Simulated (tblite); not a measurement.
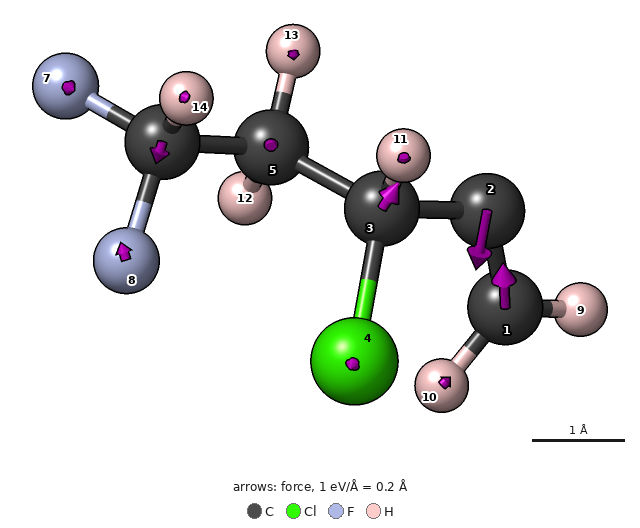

Starting geometry of C₅H₆ClF₂ (multiplicity 2) with the computed forces as purple arrows. Style: ball-and-stick. Shown from a free direction.

Computed with GFN2-xTB geometry optimisation, gas phase (tblite). 

**Is this structure relaxed? If not, where do the atoms go?**

It isn't relaxed: the largest force vector, on a C atom, is 3.76 eV/Å. The final displacements have little in common with the starting forces (cosine between the two patterns 0.26). The energy falls by 16.9 kcal/mol in 140 geometry steps. An F atom moves most after the best rigid fit: 2.01 Å. By element the largest moves are F 2.01 Å, H 1.26 Å, Cl 0.47 Å, C 0.46 Å. Some distances before and after: C–Cl 1.773 → 1.988 Å, C–C 1.486 → 1.388 Å, C–C 1.359 → 1.285 Å, C–F 1.385 → 1.355 Å. Among the angles between lasting bonds that change: C–C–C 121.0° → 158.9°, Cl–C–C 113.4° → 105.1°, Cl–C–H 106.7° → 99.8°. Groups turn about C–C by about 110°, C–C by about 30°.

Cost: the GFN2-xTB geometry optimisation behind this (14 atoms in its input) took 2.8 s of wall time on one thread of Intel Xeon at 2.5 GHz, with a peak memory of 0.18 GiB. The host was shared with other jobs.
